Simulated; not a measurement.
## Electronic structure of C3H2ClI in real space

Input

```
crystal:
  periodic: [false, false, false]
  atoms:
    - { symbol: Cl, position_ang: [0.4424, -1.0304, 2.1867] }
    - { symbol: C, position_ang: [0.1073, -0.4073, 0.7006] }
    - { symbol: C, position_ang: [-0.2464, -0.5424, -0.5493] }
    - { symbol: I, position_ang: [-0.6485, -1.5614, -2.022] }
    - { symbol: C, position_ang: [0.0903, 0.7863, -0.0827] }
    - { symbol: H, position_ang: [1.0371, 1.2264, -0.3624] }
    - { symbol: H, position_ang: [-0.98801, -0.80477, -1.3038] }
basis:
  gaussian: { orbitals: def2-SVP }
hamiltonian:
  xc: cam_b3lyp
relax:
  f_tol: 0.02
  max_steps: 50
output:
  orbitals: {}
```

Command:

```sh
dft run input.yaml --threads 2 --pin off --max-ram 3072MiB --backend cpu --events-out ev --progress --plain --runs-dir out
```

The fields are those of the run's last geometry, not of the input's.

Core potentials replace the inner electrons of I.

Computed with RKS CAM-B3LYP/def2-SVP.

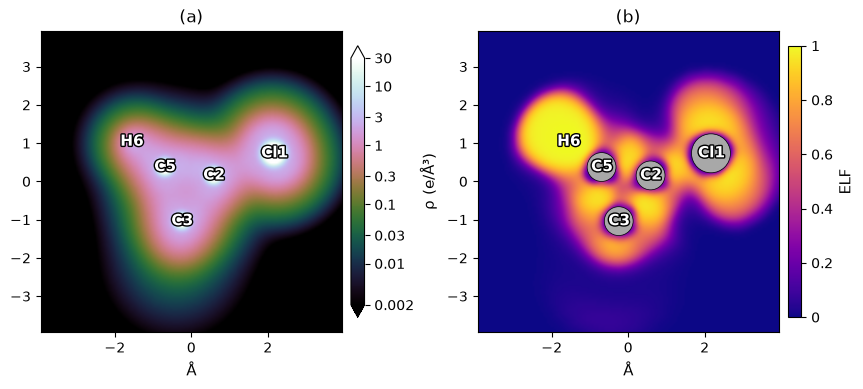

Figure 1. (a) electron density; (b) electron localisation function on the plane of atoms C2, C5 and H6. Grey discs cover the atomic cores in the ELF map.

Read the bonding off the picture.

Atoms in the plane: Cl, C and H.
C–C (1.30 Å): the density is about 2.3 e/Å³ at the midpoint; the ELF peaks at about 0.85 between the atoms (a short, multiple covalent bond).
C–Cl (1.68 Å): the density is about 1.6 e/Å³ at the midpoint; the ELF peaks at about 0.90 between the atoms; localised, covalent bonding.
C–H (1.09 Å): ρ at the midpoint is about 2 e/Å³; the ELF climbs to about 1 towards the hydrogen, as it does in any bond to H (a covalent bond by its length).
C–C (1.46 Å): the density is about 1.7 e/Å³ at the midpoint; the ELF peaks at about 0.85 between the atoms: localised, covalent bonding.
The ELF also peaks beside Cl1, away from the bonds: lone-pair regions.

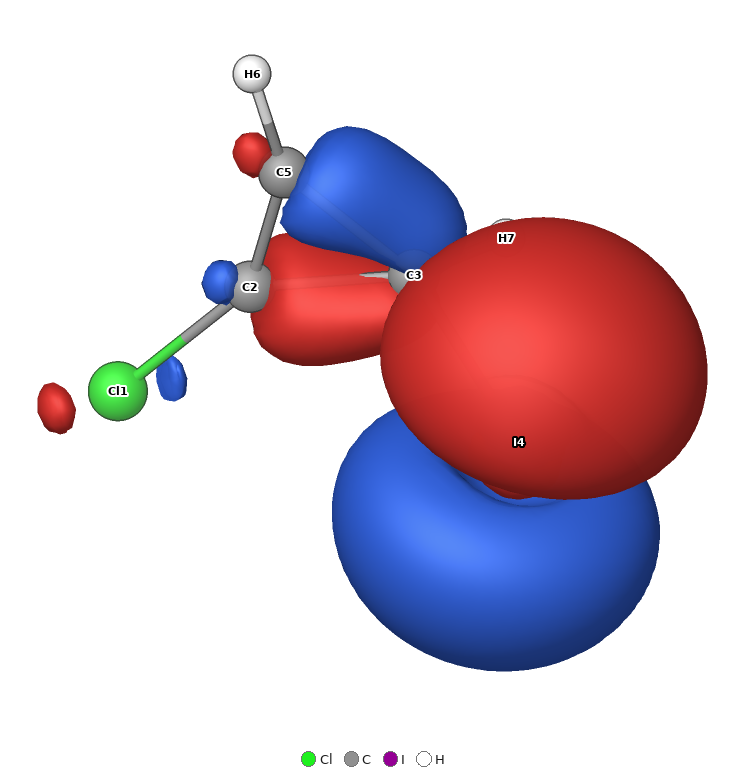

Figure 2. The HOMO at ±0.1 Å⁻³ᐟ² (blue and red are the two phases), seen at a tilt.

Describe this orbital and give its energy.

Its weight (Hirshfeld) is mainly on I4 (about 90 %); largely a lone pair of I4. Its energy is −8.21 eV.

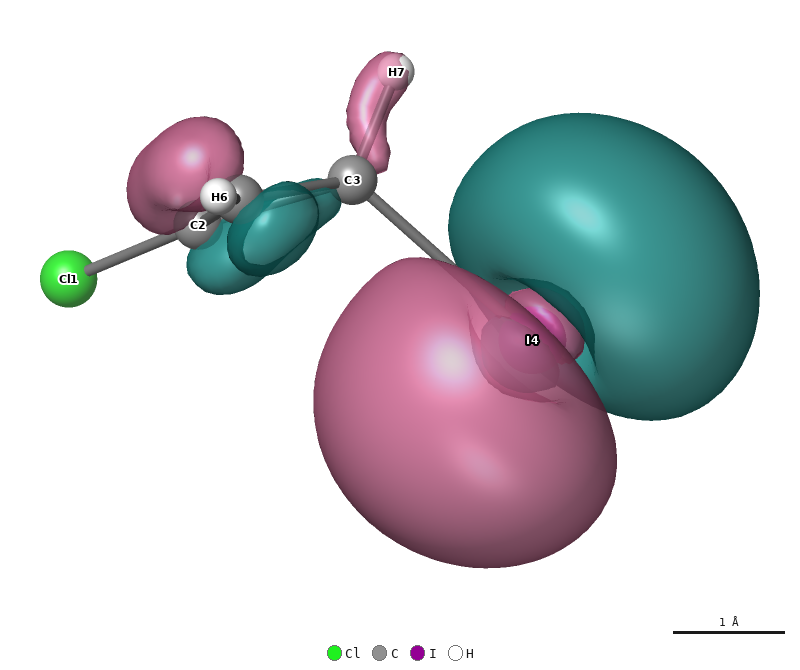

Figure 3. The HOMO−1 at ±0.08 Å⁻³ᐟ² (teal and pink are the two phases), seen from one side.

What is the character of this orbital?

It lies mainly on I4 (about 90 %); largely a lone pair of I4. Its energy is −8.34 eV.

Cost: the CAM-B3LYP/def2-SVP relaxation behind this (7 atoms in its input) took 45 s of wall time on 2 threads of Arm Neoverse V2, with a peak memory of 0.26 GiB. The host was shared, and the program was a development build.
